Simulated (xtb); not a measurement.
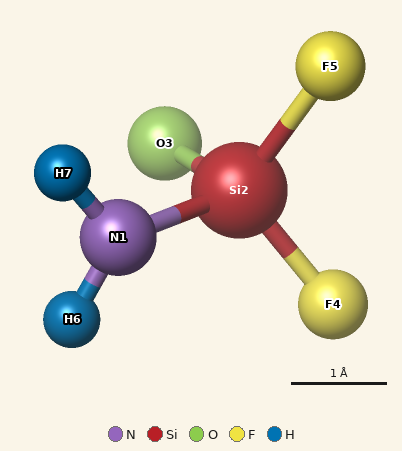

*The input geometry (ball-and-stick view, seen at a tilt; atoms are numbered from 1 in the order of the input).*

Bond lengths as drawn: F–Si 1.58 to 1.81 Å, H–N 1.01 Å, N–Si 1.70 Å and O–Si 1.61 Å.

**Run report: SiNH₂OF₂, energy and gradient calculation**

- system: SiNH₂OF₂, multiplicity 2, SMILES N[Si]([O])(F)F
- method: GFN0-xTB (xtb 6.7.1)

A bond length was changed on purpose from its optimised value.

## Output
```
* xtb version 6.7.1
   ID    Z sym.   atoms
    1    7 N      1
    2   14 Si     2
    3    8 O      3
    4    9 F      4, 5
    5    1 H      6, 7

           -------------------------------------------------
          |                Calculation Setup                |
           -------------------------------------------------

          program call               : xtb --grad --gfn0 --json --uhf 1 -- in.coord
          coordinate file            : in.coord
          omp threads                :                     1

########################################################################
[WARNING] Please study the warnings concerning your input carefully
-1- prog_main_parseArguments: The use of '--gfn0' is discouraged, please use '--gfn 0' next time
########################################################################

           -------------------------------------------------
          |                 G F N 0 - x T B                 |
           -------------------------------------------------

      * Hamiltonian:
        H0-scaling (s, p, d)           2.000000    2.486800    2.270000
        zeta-weighting                 1.000000
      * Dispersion:
        s8                             2.850000
        a1                             0.800000
        a2                             4.600000
        s9                             0.000000
      * Repulsion:
        kExp                           1.500000
        rExp                           1.000000
      * Coulomb:
        alpha                          0.000000
        third order                    atomic
        anisotropic                    false
      * Polar bond correction:
        rad-shift                      0.053700
        strength                      -0.012900
        en-exp                         3.484700
        en-scale                       0.509700

          ...................................................
          :                      SETUP                      :
          :.................................................:
          :  # basis functions                  30          :
          :  # atomic orbitals                  29          :
          :  # shells                           15          :
          :  # electrons                        31          :
          :  electronic temp.          300.0000000     K    :
          :  accuracy                    1.0000000          :
          :  -> integral cutoff          0.2500000E+02      :
          :  -> integral neglect         0.1000000E-07      :
          ...................................................
  Checking positiv definite overlap ...  done.

         #    Occupation            Energy/Eh            Energy/eV
      -------------------------------------------------------------
         1        2.0000           -0.8271102             -22.5068
       ...           ...                  ...                  ...
        10        2.0000           -0.4508341             -12.2678
        11        2.0000           -0.4443724             -12.0920
        12        2.0000           -0.4437883             -12.0761
        13        1.9999           -0.4415759             -12.0159
        14        1.9999           -0.4410637             -12.0020
        15        1.9867           -0.4366684             -11.8824
        16        1.0135           -0.4284960             -11.6600 (HOMO)
        17                         -0.2111518              -5.7457 (LUMO)
        18                         -0.1827151              -4.9719
        19                         -0.1646795              -4.4812
        20                         -0.1475881              -4.0161
        21                         -0.1047137              -2.8494
       ...                                ...                  ...
        29                          0.6924866              18.8435
      -------------------------------------------------------------
                  HL-Gap            0.2173442 Eh            5.9142 eV
             Fermi-level            0.0000000 Eh            0.0000 eV

 EHT (total)                   0 d,  0 h,  0 min,  0.001 sec
 EHT setup                      ...        0 min,  0.000 sec (  3.031%)
 Coordination number            ...        0 min,  0.000 sec (  1.288%)
 EEQ model density              ...        0 min,  0.000 sec (  1.348%)
 D4 Dispersion                  ...        0 min,  0.000 sec (  5.790%)
 Integral evaluation            ...        0 min,  0.000 sec ( 25.751%)
 Cholesky factorization         ...        0 min,  0.000 sec (  1.300%)
 Zeroth order Hamiltonian       ...        0 min,  0.000 sec ( 15.427%)
 Gradient calculation           ...        0 min,  0.001 sec ( 38.541%)

         :::::::::::::::::::::::::::::::::::::::::::::::::::::
         ::                     SUMMARY                     ::
         :::::::::::::::::::::::::::::::::::::::::::::::::::::
         :: total energy             -16.786994155969 Eh    ::
         :: gradient norm              0.079994781178 Eh/a0 ::
         :: HOMO-LUMO gap              5.914236007785 eV    ::
         ::.................................................::
         :: H0 energy                -16.668689566694 Eh    ::
         :: repulsion energy           0.111176494489 Eh    ::
         :: electrostat energy        -0.227935640253 Eh    ::
         :: -> Gsolv                   0.000000000000 Eh    ::
         ::    -> Gsasa                0.000000000000 Eh    ::
         ::    -> Gshift               0.000000000000 Eh    ::
         :: dispersion energy         -0.001545443510 Eh    ::
         :: short-range corr.         -0.000000000001 Eh    ::
         :: add. restraining           0.000000000000 Eh    ::
         :: total charge              -0.000000000000 e     ::
         :::::::::::::::::::::::::::::::::::::::::::::::::::::

           -------------------------------------------------
          |                Property Printout                |
           -------------------------------------------------

    * Orbital Energies and Occupations

         #    Occupation            Energy/Eh            Energy/eV
      -------------------------------------------------------------
         1        2.0000           -0.8271102             -22.5068
       ...           ...                  ...                  ...
         4        2.0000           -0.6603738             -17.9697
         5        2.0000           -0.5661024             -15.4044
         6        2.0000           -0.5280068             -14.3678
         7        2.0000           -0.4758496             -12.9485
         8        2.0000           -0.4648400             -12.6489
         9        2.0000           -0.4567673             -12.4293
        10        2.0000           -0.4508341             -12.2678
        11        2.0000           -0.4443724             -12.0920
        12        2.0000           -0.4437883             -12.0761
        13        1.9999           -0.4415759             -12.0159
        14        1.9999           -0.4410637             -12.0020
        15        1.9867           -0.4366684             -11.8824
        16        1.0135           -0.4284960             -11.6600 (HOMO)
        17                         -0.2111518              -5.7457 (LUMO)
        18                         -0.1827151              -4.9719
        19                         -0.1646795              -4.4812
        20                         -0.1475881              -4.0161
        21                         -0.1047137              -2.8494
        22                          0.0516999               1.4068
        23                          0.0801479               2.1809
        24                          0.1575394               4.2869
        25                          0.2228417               6.0638
        26                          0.2528023               6.8791
        27                          0.3908721              10.6362
       ...                                ...                  ...
        29                          0.6924866              18.8435
      -------------------------------------------------------------
                  HL-Gap            0.2173442 Eh            5.9142 eV
             Fermi-level            0.0000000 Eh            0.0000 eV

     #   Z          covCN         q      C6AA      α(0)
     1   7 N        2.541    -1.198    62.142    11.800
     2  14 Si       2.988     1.020   171.272    27.851
     3   8 O        0.770    -0.406    21.755     6.257
     4   9 F        0.705    -0.227    11.577     3.921
     5   9 F        0.691    -0.199    11.283     3.871
     6   1 H        0.861     0.506     0.327     0.896
     7   1 H        0.861     0.503     0.330     0.899

 Mol. C6AA /au·bohr⁶  :       1073.275361
 Mol. C8AA /au·bohr⁸  :      38428.689710
 Mol. α(0) /au        :         55.494771

Wiberg/Mayer (AO) data.
largest (>0.10) Wiberg bond orders for each atom

 ---------------------------------------------------------------------------
     #   Z sym  total        # sym  WBO       # sym  WBO       # sym  WBO
 ---------------------------------------------------------------------------
     1   7 N    3.288 --     2 Si   0.983     7 H    0.961     6 H    0.960
                             3 O    0.354
     2  14 Si   4.108 --     3 O    1.307     4 F    1.035     1 N    0.983
                             5 F    0.759
     3   8 O    1.708 --     2 Si   1.307     1 N    0.354
     4   9 F    1.091 --     2 Si   1.035
     5   9 F    0.808 --     2 Si   0.759
     6   1 H    0.973 --     1 N    0.960
     7   1 H    0.974 --     1 N    0.961
 ---------------------------------------------------------------------------

Topologies differ in total number of bonds
Writing topology from bond orders to xtbtopo.mol

 dipole moment from electron density (au)
     X       Y       Z
  -1.1719   1.0101   1.5524  total (Debye):    5.571

           -------------------------------------------------
          | TOTAL ENERGY              -16.786994155969 Eh   |
          | GRADIENT NORM               0.079994781178 Eh/α |
          | HOMO-LUMO GAP               5.914236007785 eV   |
           -------------------------------------------------

------------------------------------------------------------------------
------------------------------------------------------------------------
 total:
 *  cpu-time:     0 d,  0 h,  0 min,  0.009 sec
 * ratio c/w:     0.998 speedup
 SCF:
 *  cpu-time:     0 d,  0 h,  0 min,  0.002 sec
 * ratio c/w:     0.989 speedup
```

## Standard error
```
normal termination of xtb
```

The run was set up as follows.

## Input (in.coord)
```
$coord angs
    -0.5699060     0.5809990     0.7561040  N
     0.0760940    -0.4984010    -0.3838960  Si
    -0.7677060    -0.1315010    -1.7095960  O
    -0.1206060    -1.9844010     0.1019040  F
     1.8599000    -0.2301000    -0.5564000  F
    -1.4852060     0.4256990     1.1495040  H
    -0.3277060     1.5594990     0.7316040  H
$end
```

Launched with:
```bash
xtb --grad --gfn0 --json --uhf 1 -- in.coord > xtb.out
```

## Results in brief

| quantity | value |
| --- | --- |
| outcome | converged |
| electrons treated | 31 |
| total energy | −16.786994 hartree |
| dispersion energy | −0.001545 hartree |
| basis functions | 30 |
| largest force | 2.904 eV/Å |
| dipole moment | 5.57 D |
| hardware | 1 thread of Intel Xeon (Sapphire Rapids), 16 GiB of memory available, shared host |
| peak memory | 0.069 GiB |
